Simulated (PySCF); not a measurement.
## Electronic structure of C5H10N2Si in real space

```xyz
18

N    -3.0397    0.5423   -0.6599
C    -2.2455   -0.1261    0.3695
C    -0.8063   -0.3131   -0.0062
C    -0.2732   -1.3731   -0.7900
C     1.0524   -1.1205   -0.9564
N     1.3814    0.0491   -0.3232
Si    2.9881    0.7262   -0.2134
C     0.2335    0.5322    0.2510
H    -2.6431    1.4569   -0.8544
H    -2.9951    0.0070   -1.5219
H    -2.3188    0.4749    1.2801
H    -2.7106   -1.0981    0.5570
H    -0.8199   -2.2145   -1.1703
H     1.8011   -1.6804   -1.4820
H     2.8082    2.0632    0.3427
H     3.7952   -0.1255    0.6619
H     3.5348    0.7572   -1.5696
H     0.2488    1.4486    0.8084
```

Geometry: GFN2-xTB.

Level of theory: wB97X-D/def2-SVPD, SCF density, gas phase (PySCF 2.14.0).

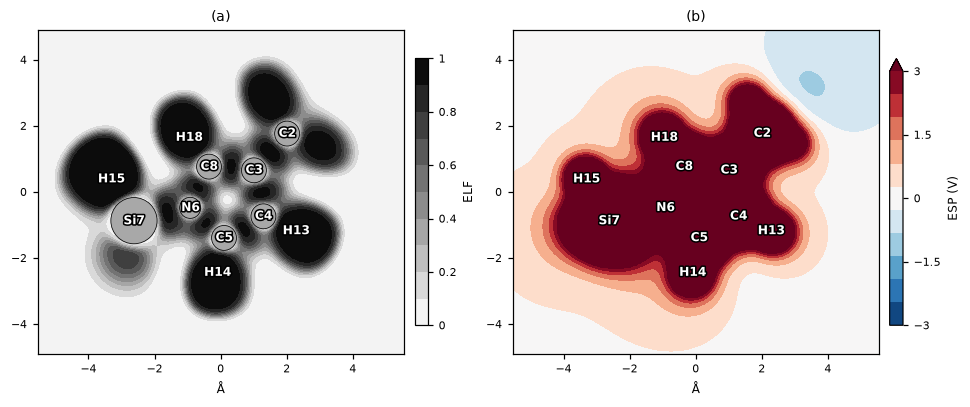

Figure 1. (a) electron localisation function; (b) electrostatic potential on the plane of atoms C3, C8 and H18. Grey discs cover the atomic cores in the ELF map.

**Read the bonding off the picture.**

The plane passes through C, N, Si and H nuclei. C–C (1.36 Å): the ELF peaks at about 0.95 between the atoms: localised, covalent bonding. C–N (1.37 Å): the ELF peaks at about 0.90 between the atoms: a covalent bond. Si–N (1.75 Å): the ELF peaks at about 0.95 between the atoms; a polar covalent bond. C–C (1.42 Å): the ELF peaks at about 0.95 between the atoms (a covalent bond). C–C (1.50 Å): the ELF peaks at about 0.95 between the atoms (a shared electron pair). In this plane, outside the dense part of the molecule, the potential is most negative (−0.9 V) near C2.

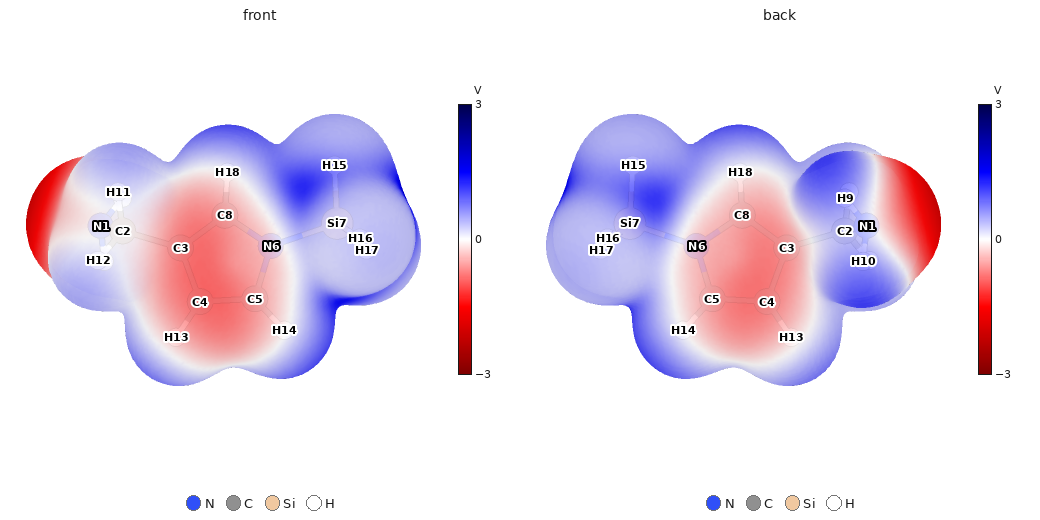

Figure 2. The electrostatic potential painted on the density surface at 0.002 e/bohr³, seen from the front and from behind; red is negative and blue positive.

**Which sites attract a positive test charge, and which a negative one?**

A positive charge is drawn to the negative regions and a negative charge to the positive ones. The most negative region (about −2.0 V) lies over N1, the most positive (about +1.8 V) over Si7. N1 is a likely acceptor of a hydrogen bond.

**How polar is the molecule by this calculation?**

Its dipole moment is 2.73 D.

Run time: the TDDFT wB97X-D/def2-SVPD run behind this (18 atoms in its input) took 2.1 min of wall time on one thread of Arm Neoverse N1, with a peak memory of 1.1 GiB. The host was shared, so the time is rough.
